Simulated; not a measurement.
# C3H3F5N2: geometry at several levels

Aim: geometry at several levels, for C3H3F5N2, with the cost of each level.

Program: an electronic-structure code. Level of theory: the levels named in each step. These are calculated values, not measurements.

## Step 1: The starting structure

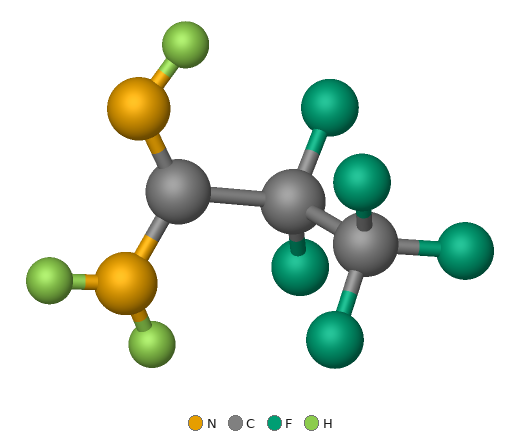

The starting structure, seen from a chosen angle (nitrogen amber, carbon grey, fluorine teal, hydrogen green).

Coordinates:

```xyz
13

N    -2.4097    0.6416   -0.1312
C    -1.5251   -0.2432   -0.2478
N    -1.7545   -1.5434    0.0266
C    -0.0500    0.0390   -0.6422
F     0.4602   -0.9452   -1.4266
F     0.0453    1.1872   -1.3477
C     0.8456    0.1621    0.6152
F     0.3943    1.1218    1.4223
F     2.1108    0.4416    0.3182
F     0.8362   -0.9833    1.3038
H    -2.1273    1.5955   -0.3161
H    -1.1105   -2.2588   -0.2617
H    -2.7085   -1.7974    0.2181
```

## Step 2: A rough first relaxation, PBE-D4/def2-SVP

This run stands in another session on the same molecule. It ended at:

```xyz
13

N    -2.4807    0.6600   -0.3138
C    -1.5456   -0.2175   -0.2585
N    -1.7494   -1.5048    0.1676
C    -0.0726    0.0740   -0.6006
F     0.4111   -0.8855   -1.4537
F     0.0233    1.2818   -1.2167
C     0.8731    0.1067    0.6340
F     0.3662    0.9229    1.5753
F     2.0905    0.5515    0.2851
F     1.0032   -1.1296    1.1545
H    -2.0907    1.5696   -0.5999
H    -1.0966   -2.2293   -0.1295
H    -2.7250   -1.7823    0.2871
```

## Step 3: Relaxation, HF/STO-3G

The input, input.yaml:

```yaml
crystal:
  periodic: [false, false, false]
  atoms:
    - { symbol: "N", position_ang: [-2.48069869, 0.65995532, -0.31382904] }
    - { symbol: C, position_ang: [-1.54557978, -0.21748641, -0.25853962] }
    - { symbol: "N", position_ang: [-1.74938096, -1.50476844, 0.1675627] }
    - { symbol: C, position_ang: [-0.07259781, 0.07399439, -0.6006396] }
    - { symbol: F, position_ang: [0.41114332, -0.88554845, -1.45371103] }
    - { symbol: F, position_ang: [0.02325713, 1.28176606, -1.21669204] }
    - { symbol: C, position_ang: [0.8730626, 0.10670487, 0.63403139] }
    - { symbol: F, position_ang: [0.3661798, 0.92286305, 1.57532656] }
    - { symbol: F, position_ang: [2.09051944, 0.55147361, 0.28510684] }
    - { symbol: F, position_ang: [1.00319219, -1.12956461, 1.1544981] }
    - { symbol: H, position_ang: [-2.09069066, 1.56962497, -0.59991665] }
    - { symbol: H, position_ang: [-1.09664251, -2.22934653, -0.12947736] }
    - { symbol: H, position_ang: [-2.72496408, -1.78226784, 0.28708974] }
basis:
  gaussian: { orbitals: STO-3G }
hamiltonian:
  xc: hf
relax:
  f_tol: 0.004
  max_steps: 150
```

The run is started by

```bash
$ dft run input.yaml --threads 4 --pin off --max-ram 10240MiB --backend cpu --events-out ev --progress --plain --runs-dir out
```

Standard output, shortened:

```text
Warning: RAYON_NUM_THREADS=4 ignored (pool sized by the plan → 4); use --threads N
[...]
Functional definition: HF
[...]
841 factors; integrals over basis functions are off by at most 1.3e-5 eV
[...]
mean field -19363.54859977 eV, -711.5972859567 hartree, gradient 1.1e-5 eV, S^2 0.000000; 0 other end points of the search recorded, 0 dependent functions left out
[...]
reference -19363.54859977 eV, -711.5972859567 hartree; 40, 40 occupied and 13, 13 virtual orbitals, 841 factors
relax step   1: F+E_penalty+E_count = -19363.54859977 eV  Δ(F+E_penalty+E_count) = +0.000e0 eV  max|allowed force component| = 2.162e0 eV/Å  Δτ_max = 0.0000 Å  (29 SCF iters, accepted)
[...]
Atom 5 at     0.032570     1.308201    -1.263040 Å, force     0.000187    -0.000677    -0.000218 eV/Å
Atom 6 at     0.899790     0.085920     0.664947 Å, force    -0.000277     0.000116     0.000075 eV/Å
Atom 7 at     0.271312     0.710086     1.709162 Å, force    -0.000580     0.000170     0.000924 eV/Å
Atom 8 at     2.068263     0.752423     0.397675 Å, force     0.000377     0.000809    -0.000278 eV/Å
Atom 9 at     1.202702    -1.199361     1.028102 Å, force     0.000254    -0.000304    -0.000027 eV/Å
Atom 10 at    -2.079676     1.519543    -0.780723 Å, force    -0.000299     0.000867     0.000458 eV/Å
Atom 11 at    -1.281645    -2.227861    -0.200640 Å, force    -0.000393    -0.000511    -0.000499 eV/Å
Atom 12 at    -2.737287    -1.683203     0.421681 Å, force    -0.000924     0.000136    -0.000527 eV/Å
Dipole moment:     0.013203    -0.181784    -0.251052 e Å
```

It took 24 s on 4 threads of Intel Xeon Platinum 8488C (Sapphire Rapids), shared host; peak memory 0.16 GiB.

Relaxation path:

| step | energy from step 1 (eV) | largest force component (eV/Å) |
| --- | --- | --- |
| 1 | 0.0000 | 2.1619 |
| 2 | -0.2358 | 0.7523 |
| 3 | -0.2821 | 0.4024 |
| 4 | -0.3000 | 0.3558 |
| 5 | -0.3052 | 0.3349 |
| 6 | -0.3066 | 0.1304 |
| 7 | -0.3082 | 0.1536 |
| 8 | -0.3089 | 0.0279 |
| 9 | -0.3092 | 0.0130 |
| 10 | -0.3104 | 0.0910 |
| 11 | -0.3109 | 0.0737 |
| 12 | -0.3120 | 0.0795 |
| 13 | -0.3123 | 0.0382 |
| 14 | -0.3123 | 0.0296 |
| 15 | -0.3125 | 0.0167 |
| 16 | -0.3125 | 0.0052 |
| 17 | -0.3125 | 0.0020 |

Step 1 is the start.

Before: Bond lengths: N1–C2 1.284 Å, C2–N3 1.371 Å, C2–C4 1.540 Å, C4–F5 1.372 Å, C4–F6 1.359 Å, C4–C7 1.556 Å, C7–F8 1.345 Å, C7–F9 1.342 Å, C7–F10 1.348 Å, N1–H11 1.030 Å, N3–H12 1.019 Å, N3–H13 1.021 Å. Angles (14 of 19 angles, heavy atoms first): N1–C2–N3 123.2°, N1–C2–C4 123.9°, N3–C2–C4 112.9°, C2–C4–F5 110.1°, C2–C4–F6 109.7°, C2–C4–C7 114.1°, F5–C4–F6 108.3°, F5–C4–C7 107.1°, F6–C4–C7 107.3°, C4–C7–F8 109.8°, C4–C7–F9 110.6°, C4–C7–F10 110.2°, F8–C7–F9 108.8°, F8–C7–F10 108.8°.

After: Bond lengths: N1–C2 1.275 Å, C2–N3 1.434 Å, C2–C4 1.564 Å, C4–F5 1.379 Å, C4–F6 1.377 Å, C4–C7 1.615 Å, C7–F8 1.369 Å, C7–F9 1.371 Å, C7–F10 1.370 Å, N1–H11 1.046 Å, N3–H12 1.030 Å, N3–H13 1.028 Å. Angles (14 of 19 angles, heavy atoms first): N1–C2–N3 122.1°, N1–C2–C4 124.3°, N3–C2–C4 113.5°, C2–C4–F5 110.7°, C2–C4–F6 109.1°, C2–C4–C7 110.8°, F5–C4–F6 108.5°, F5–C4–C7 108.5°, F6–C4–C7 109.2°, C4–C7–F8 110.6°, C4–C7–F9 110.0°, C4–C7–F10 110.0°, F8–C7–F9 108.5°, F8–C7–F10 109.1°.

## Step 4: Relaxation, HF/6-31G*

input.yaml: that of step 3 with these lines changed.

```diff
@@ -17,3 +17,3 @@
 basis:
-  gaussian: { orbitals: STO-3G }
+  gaussian: { orbitals: "6-31G*" }
 hamiltonian:
```

The run is started by

```bash
$ dft run input.yaml --threads 4 --pin off --max-ram 10240MiB --backend cpu --events-out ev --progress --plain --runs-dir out
```

Standard output:

```text
Warning: RAYON_NUM_THREADS=4 ignored (pool sized by the plan → 4); use --threads N
The last accepted step is kept in <dir> (removed where the run ends without a failure and the disk answers)
Engine: dft, x86_64-unknown-linux-gnu
Functional definition: HF
  exchange = exact_x
  correlation = 0
1600 factors; integrals over basis functions are off by at most 3.8e-4 eV
mean field evaluation 1: about -19622.3855 eV, gradient 6.5e1 eV
mean field evaluation 2: about -19622.5318 eV, gradient 6.5e1 eV
mean field evaluation 4: about -19630.9499 eV, gradient 5.7e0 eV
mean field evaluation 8: about -19631.0736 eV, gradient 5.8e-1 eV
mean field -19631.07621198 eV, -721.4287443690 hartree, gradient 1.9e-5 eV, S^2 0.000000; 0 other end points of the search recorded, 0 dependent functions left out
the calculation of the forces begins
reference -19631.07621198 eV, -721.4287443690 hartree; 40, 40 occupied and 116, 116 virtual orbitals, 1600 factors
relax step   1: F+E_penalty+E_count = -19631.07621198 eV  Δ(F+E_penalty+E_count) = +0.000e0 eV  max|allowed force component| = 2.488e0 eV/Å  Δτ_max = 0.0000 Å  (38 SCF iters, accepted)
these checks for a lower state are left out or cut short: starts, cluster_reference, orbital_swaps, neighbouring_geometries, increment
1600 factors; integrals over basis functions are off by at most 3.5e-4 eV
mean field evaluation 16: about -19631.1061 eV, gradient 4.8e-2 eV
mean field -19631.31766115 eV, -721.4376174623 hartree, gradient 1.9e-5 eV, S^2 0.000000; 0 other end points of the search recorded, 0 dependent functions left out
the calculation of the forces begins
reference -19631.31766115 eV, -721.4376174623 hartree; 40, 40 occupied and 116, 116 virtual orbitals, 1600 factors
relax step   2: F+E_penalty+E_count = -19631.31766115 eV  Δ(F+E_penalty+E_count) = -2.414e-1 eV  max|allowed force component| = 5.970e-1 eV/Å  Δτ_max = 0.0495 Å  (35 SCF iters, accepted)
these checks for a lower state are left out or cut short: starts, cluster_reference, orbital_swaps, neighbouring_geometries, increment
1600 factors; integrals over basis functions are off by at most 3.4e-4 eV
mean field -19631.33966178 eV, -721.4384259703 hartree, gradient 1.8e-5 eV, S^2 0.000000; 0 other end points of the search recorded, 0 dependent functions left out
the calculation of the forces begins
reference -19631.33966178 eV, -721.4384259703 hartree; 40, 40 occupied and 116, 116 virtual orbitals, 1600 factors
relax step   3: F+E_penalty+E_count = -19631.33966178 eV  Δ(F+E_penalty+E_count) = -2.200e-2 eV  max|allowed force component| = 1.118e-1 eV/Å  Δτ_max = 0.0189 Å  (36 SCF iters, accepted)
these checks for a lower state are left out or cut short: starts, cluster_reference, orbital_swaps, neighbouring_geometries, increment
1600 factors; integrals over basis functions are off by at most 3.4e-4 eV
mean field evaluation 32: about -19631.3414 eV, gradient 4.9e-4 eV
mean field -19631.34139807 eV, -721.4384897781 hartree, gradient 2.8e-5 eV, S^2 0.000000; 0 other end points of the search recorded, 0 dependent functions left out
the calculation of the forces begins
reference -19631.34139807 eV, -721.4384897781 hartree; 40, 40 occupied and 116, 116 virtual orbitals, 1600 factors
relax step   4: F+E_penalty+E_count = -19631.34139807 eV  Δ(F+E_penalty+E_count) = -1.736e-3 eV  max|allowed force component| = 7.814e-2 eV/Å  Δτ_max = 0.0195 Å  (36 SCF iters, accepted)
these checks for a lower state are left out or cut short: starts, cluster_reference, orbital_swaps, neighbouring_geometries, increment
1600 factors; integrals over basis functions are off by at most 3.4e-4 eV
mean field -19631.34239153 eV, -721.4385262868 hartree, gradient 2.7e-5 eV, S^2 0.000000; 0 other end points of the search recorded, 0 dependent functions left out
the calculation of the forces begins
reference -19631.34239153 eV, -721.4385262868 hartree; 40, 40 occupied and 116, 116 virtual orbitals, 1600 factors
relax step   5: F+E_penalty+E_count = -19631.34239153 eV  Δ(F+E_penalty+E_count) = -9.935e-4 eV  max|allowed force component| = 4.733e-2 eV/Å  Δτ_max = 0.0120 Å  (36 SCF iters, accepted)
these checks for a lower state are left out or cut short: starts, cluster_reference, orbital_swaps, neighbouring_geometries, increment
1600 factors; integrals over basis functions are off by at most 3.4e-4 eV
mean field -19631.34322806 eV, -721.4385570289 hartree, gradient 2.8e-5 eV, S^2 0.000000; 0 other end points of the search recorded, 0 dependent functions left out
the calculation of the forces begins
reference -19631.34322806 eV, -721.4385570289 hartree; 40, 40 occupied and 116, 116 virtual orbitals, 1600 factors
relax step   6: F+E_penalty+E_count = -19631.34322806 eV  Δ(F+E_penalty+E_count) = -8.365e-4 eV  max|allowed force component| = 3.791e-2 eV/Å  Δτ_max = 0.0281 Å  (35 SCF iters, accepted)
these checks for a lower state are left out or cut short: starts, cluster_reference, orbital_swaps, neighbouring_geometries, increment
1600 factors; integrals over basis functions are off by at most 3.4e-4 eV
mean field -19631.34343246 eV, -721.4385645403 hartree, gradient 2.7e-5 eV, S^2 0.000000; 0 other end points of the search recorded, 0 dependent functions left out
the calculation of the forces begins
reference -19631.34343246 eV, -721.4385645403 hartree; 40, 40 occupied and 116, 116 virtual orbitals, 1600 factors
relax step   7: F+E_penalty+E_count = -19631.34343246 eV  Δ(F+E_penalty+E_count) = -2.044e-4 eV  max|allowed force component| = 1.958e-2 eV/Å  Δτ_max = 0.0109 Å  (35 SCF iters, accepted)
these checks for a lower state are left out or cut short: starts, cluster_reference, orbital_swaps, neighbouring_geometries, increment
1600 factors; integrals over basis functions are off by at most 3.4e-4 eV
mean field -19631.34366967 eV, -721.4385732576 hartree, gradient 2.7e-5 eV, S^2 0.000000; 0 other end points of the search recorded, 0 dependent functions left out
the calculation of the forces begins
reference -19631.34366967 eV, -721.4385732576 hartree; 40, 40 occupied and 116, 116 virtual orbitals, 1600 factors
relax step   8: F+E_penalty+E_count = -19631.34366967 eV  Δ(F+E_penalty+E_count) = -2.372e-4 eV  max|allowed force component| = 1.926e-2 eV/Å  Δτ_max = 0.0211 Å  (35 SCF iters, accepted)
these checks for a lower state are left out or cut short: starts, cluster_reference, orbital_swaps, neighbouring_geometries, increment
1600 factors; integrals over basis functions are off by at most 3.5e-4 eV
mean field evaluation 64: about -19631.1228 eV, gradient 1.4e0 eV
mean field -19631.34382163 eV, -721.4385788420 hartree, gradient 2.7e-5 eV, S^2 0.000000; 0 other end points of the search recorded, 0 dependent functions left out
the calculation of the forces begins
reference -19631.34382163 eV, -721.4385788420 hartree; 40, 40 occupied and 116, 116 virtual orbitals, 1600 factors
relax step   9: F+E_penalty+E_count = -19631.34382163 eV  Δ(F+E_penalty+E_count) = -1.520e-4 eV  max|allowed force component| = 2.589e-2 eV/Å  Δτ_max = 0.0169 Å  (35 SCF iters, accepted)
these checks for a lower state are left out or cut short: starts, cluster_reference, orbital_swaps, neighbouring_geometries, increment
1600 factors; integrals over basis functions are off by at most 3.5e-4 eV
mean field -19631.34402202 eV, -721.4385862064 hartree, gradient 2.7e-5 eV, S^2 0.000000; 0 other end points of the search recorded, 0 dependent functions left out
the calculation of the forces begins
reference -19631.34402202 eV, -721.4385862064 hartree; 40, 40 occupied and 116, 116 virtual orbitals, 1600 factors
relax step  10: F+E_penalty+E_count = -19631.34402202 eV  Δ(F+E_penalty+E_count) = -2.004e-4 eV  max|allowed force component| = 2.805e-2 eV/Å  Δτ_max = 0.0299 Å  (35 SCF iters, accepted)
these checks for a lower state are left out or cut short: starts, cluster_reference, orbital_swaps, neighbouring_geometries, increment
1600 factors; integrals over basis functions are off by at most 3.5e-4 eV
mean field -19631.34404377 eV, -721.4385870057 hartree, gradient 2.7e-5 eV, S^2 0.000000; 0 other end points of the search recorded, 0 dependent functions left out
the calculation of the forces begins
reference -19631.34404377 eV, -721.4385870057 hartree; 40, 40 occupied and 116, 116 virtual orbitals, 1600 factors
relax step  11: F+E_penalty+E_count = -19631.34404377 eV  Δ(F+E_penalty+E_count) = -2.175e-5 eV  max|allowed force component| = 3.407e-2 eV/Å  Δτ_max = 0.0270 Å  (35 SCF iters, accepted)
these checks for a lower state are left out or cut short: starts, cluster_reference, orbital_swaps, neighbouring_geometries, increment
1600 factors; integrals over basis functions are off by at most 3.5e-4 eV
mean field -19631.34413606 eV, -721.4385903972 hartree, gradient 1.9e-5 eV, S^2 0.000000; 0 other end points of the search recorded, 0 dependent functions left out
the calculation of the forces begins
reference -19631.34413606 eV, -721.4385903972 hartree; 40, 40 occupied and 116, 116 virtual orbitals, 1600 factors
relax step  12: F+E_penalty+E_count = -19631.34413606 eV  Δ(F+E_penalty+E_count) = -9.229e-5 eV  max|allowed force component| = 1.485e-2 eV/Å  Δτ_max = 0.0081 Å  (27 SCF iters, accepted)
these checks for a lower state are left out or cut short: starts, cluster_reference, orbital_swaps, neighbouring_geometries, increment
1600 factors; integrals over basis functions are off by at most 3.5e-4 eV
mean field evaluation 96: about -19631.3441 eV, gradient 1.1e-5 eV
mean field -19631.34414169 eV, -721.4385906041 hartree, gradient 1.1e-5 eV, S^2 0.000000; 0 other end points of the search recorded, 0 dependent functions left out
the calculation of the forces begins
reference -19631.34414169 eV, -721.4385906041 hartree; 40, 40 occupied and 116, 116 virtual orbitals, 1600 factors
relax step  13: F+E_penalty+E_count = -19631.34414169 eV  Δ(F+E_penalty+E_count) = -5.631e-6 eV  max|allowed force component| = 7.248e-3 eV/Å  Δτ_max = 0.0025 Å  (28 SCF iters, accepted)
these checks for a lower state are left out or cut short: starts, cluster_reference, orbital_swaps, neighbouring_geometries, increment
1600 factors; integrals over basis functions are off by at most 3.5e-4 eV
mean field -19631.34414569 eV, -721.4385907509 hartree, gradient 1.8e-5 eV, S^2 0.000000; 0 other end points of the search recorded, 0 dependent functions left out
the calculation of the forces begins
reference -19631.34414569 eV, -721.4385907509 hartree; 40, 40 occupied and 116, 116 virtual orbitals, 1600 factors
relax step  14: F+E_penalty+E_count = -19631.34414569 eV  Δ(F+E_penalty+E_count) = -3.996e-6 eV  max|allowed force component| = 1.427e-3 eV/Å  Δτ_max = 0.0006 Å  (26 SCF iters, accepted)
1600 factors; integrals over basis functions are off by at most 3.5e-4 eV
mean field -19631.34414569 eV, -721.4385907509 hartree, gradient 1.8e-5 eV, S^2 0.000000; 1 other end points of the search recorded, 0 dependent functions left out
the calculation of the forces begins
reference -19631.34414569 eV, -721.4385907509 hartree; 40, 40 occupied and 116, 116 virtual orbitals, 1600 factors
Total energy: -19631.34414569 eV, -721.4385907509 hartree
Atom 0 at    -2.425263     0.628679    -0.256008 Å, force    -0.001056    -0.000251    -0.000264 eV/Å
Atom 1 at    -1.526912    -0.239578    -0.241583 Å, force     0.000088     0.000784     0.000245 eV/Å
Atom 2 at    -1.747640    -1.535921     0.138918 Å, force    -0.000086     0.000673    -0.000724 eV/Å
Atom 3 at    -0.065472     0.055830    -0.573962 Å, force    -0.000242    -0.000806     0.000369 eV/Å
Atom 4 at     0.419645    -0.902534    -1.374265 Å, force     0.000375    -0.000224    -0.000347 eV/Å
Atom 5 at     0.026243     1.218496    -1.216625 Å, force    -0.000453    -0.000933     0.000315 eV/Å
Atom 6 at     0.868366     0.143460     0.635574 Å, force    -0.000818    -0.000214     0.001427 eV/Å
Atom 7 at     0.410222     1.026310     1.494253 Å, force     0.000098    -0.000228    -0.000342 eV/Å
Atom 8 at     2.065335     0.516656     0.245376 Å, force     0.001098     0.000383    -0.000332 eV/Å
Atom 9 at     0.969346    -1.020782     1.232837 Å, force    -0.000009     0.000718    -0.000826 eV/Å
Atom 10 at    -2.077471     1.536907    -0.493903 Å, force     0.000595    -0.000053     0.000348 eV/Å
Atom 11 at    -1.196244    -2.243451    -0.293812 Å, force     0.000208     0.000070     0.000062 eV/Å
Atom 12 at    -2.713354    -1.766672     0.234009 Å, force     0.000203     0.000079     0.000069 eV/Å
Dipole moment:    -0.012262    -0.320098    -0.146575 e Å
```

Run time: 56 s. Hardware: 4 threads of Intel Xeon Platinum 8488C (Sapphire Rapids), shared host; peak memory 0.49 GiB.

The steps of the relaxation:

```csv
step,E - E(step 1) (eV),largest force component (eV/Å)
1,0.0000,2.4877
2,-0.2414,0.5970
3,-0.2634,0.1118
4,-0.2652,0.0781
5,-0.2662,0.0473
6,-0.2670,0.0379
7,-0.2672,0.0196
8,-0.2675,0.0193
9,-0.2676,0.0259
10,-0.2678,0.0281
11,-0.2678,0.0341
12,-0.2679,0.0148
13,-0.2679,0.0072
14,-0.2679,0.0014
```

Step 1 is the start.

Before: Bond lengths: N1–C2 1.284 Å, C2–N3 1.371 Å, C2–C4 1.540 Å, C4–F5 1.372 Å, C4–F6 1.359 Å, C4–C7 1.556 Å, C7–F8 1.345 Å, C7–F9 1.342 Å, C7–F10 1.348 Å, N1–H11 1.030 Å, N3–H12 1.019 Å, N3–H13 1.021 Å. Angles (14 of 19 angles, heavy atoms first): N1–C2–N3 123.2°, N1–C2–C4 123.9°, N3–C2–C4 112.9°, C2–C4–F5 110.1°, C2–C4–F6 109.7°, C2–C4–C7 114.1°, F5–C4–F6 108.3°, F5–C4–C7 107.1°, F6–C4–C7 107.3°, C4–C7–F8 109.8°, C4–C7–F9 110.6°, C4–C7–F10 110.2°, F8–C7–F9 108.8°, F8–C7–F10 108.8°.

After: Bond lengths: N1–C2 1.249 Å, C2–N3 1.369 Å, C2–C4 1.528 Å, C4–F5 1.340 Å, C4–F6 1.332 Å, C4–C7 1.531 Å, C7–F8 1.314 Å, C7–F9 1.313 Å, C7–F10 1.312 Å, N1–H11 1.001 Å, N3–H12 0.996 Å, N3–H13 0.997 Å. Angles (14 of 19 angles, heavy atoms first): N1–C2–N3 123.0°, N1–C2–C4 123.4°, N3–C2–C4 113.4°, C2–C4–F5 109.8°, C2–C4–F6 109.9°, C2–C4–C7 115.0°, F5–C4–F6 108.1°, F5–C4–C7 107.0°, F6–C4–C7 106.8°, C4–C7–F8 110.0°, C4–C7–F9 109.7°, C4–C7–F10 110.8°, F8–C7–F9 108.7°, F8–C7–F10 109.0°.

(Part 1 of 3 ends here.)
